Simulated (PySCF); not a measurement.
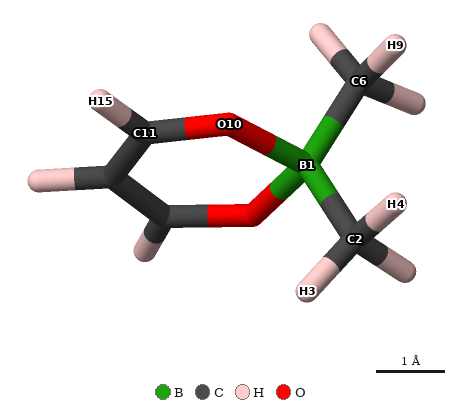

Starting structure of C5H9BO2. The picture is a stick view, seen at a tilt.

The start comes from GFN2-xTB. Its atoms were then displaced at random by about 0.03 Å.

These are results of PySCF, PBE0-D3(BJ)/def2-SVP geometry optimisation, gas phase, not measurements.

```xyz
17

B     0.5631   -0.0820    0.3659
C     0.3720   -0.0373    1.9610
H    -0.7072   -0.0018    2.2777
H     0.9968    0.8359    2.3983
H     0.8311   -0.9414    2.3500
C     1.9791   -0.0021   -0.2879
H     1.9982   -0.0197   -1.3689
H     2.5906   -0.8816    0.0155
H     2.5537    0.8701    0.0929
O    -0.2393    1.2634   -0.1353
C    -1.2842    1.1988   -0.8631
C    -1.8470    0.0351   -1.2982
C    -1.3676   -1.1331   -0.9408
O    -0.3079   -1.2549   -0.1694
H    -1.6947    2.1373   -1.1874
H    -2.7434    0.0896   -1.9143
H    -1.7218   -2.0770   -1.2355
```

Question: Where does the relaxation end?

Answer: H16 moves most after the best rigid fit: 0.56 Å. By element the largest moves are H 0.56 Å, C 0.30 Å, O 0.26 Å, B 0.21 Å. Some distances before and after: C12–C13 1.312 → 1.394 Å, B1–O10 1.645 → 1.565 Å, C2–H4 1.159 → 1.102 Å, C13–O14 1.316 → 1.265 Å. Among the angles between lasting bonds that change: C12–C13–H17 126.9° → 120.4°, C6–B1–O14 113.7° → 107.9°, C2–B1–O10 102.8° → 108.3°. Among other motions, torsion angles change about B1–O10 by about 25°, B1–O14 by about 20°. Over 15 geometry steps the energy falls by 54.3 kJ/mol. Cost: 2.1 min on 1 thread of Intel(R) Xeon(R) 6975P-C (shared host).

Step by step:

```csv
step,"E − E(0), kJ/mol"
0,0.00
1,-42.44
2,-27.09
3,-49.75
4,-52.41
5,-52.68
6,-52.91
7,-52.95
8,-52.96
9,-52.99
10,-53.09
11,-53.25
12,-53.59
13,-54.30
14,-54.24
15,-54.29
```

Final geometry:

```xyz
17

B     0.4175   -0.0150    0.4975
C     0.4968   -0.0396    2.0871
H    -0.5000   -0.0850    2.5564
H     1.0030    0.8620    2.4674
H     1.0708   -0.9112    2.4401
C     1.7815   -0.0239   -0.3374
H     1.6232    0.0153   -1.4289
H     2.3629   -0.9348   -0.1203
H     2.4117    0.8379   -0.0636
O    -0.4015    1.2472    0.0668
C    -1.2240    1.2185   -0.8936
C    -1.6486    0.0497   -1.5238
C    -1.2618   -1.1511   -0.9307
O    -0.4417   -1.2353    0.0286
H    -1.6397    2.1943   -1.1904
H    -2.3706    0.0739   -2.3374
H    -1.7080   -2.1035   -1.2574
```

After the run, drawn alike:

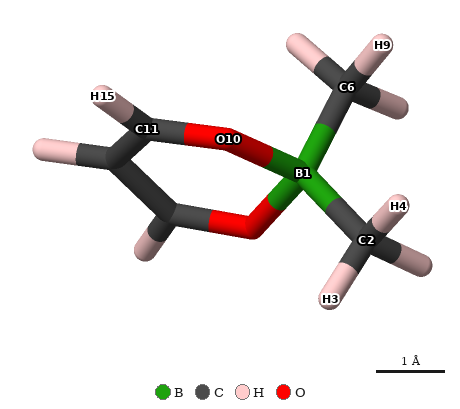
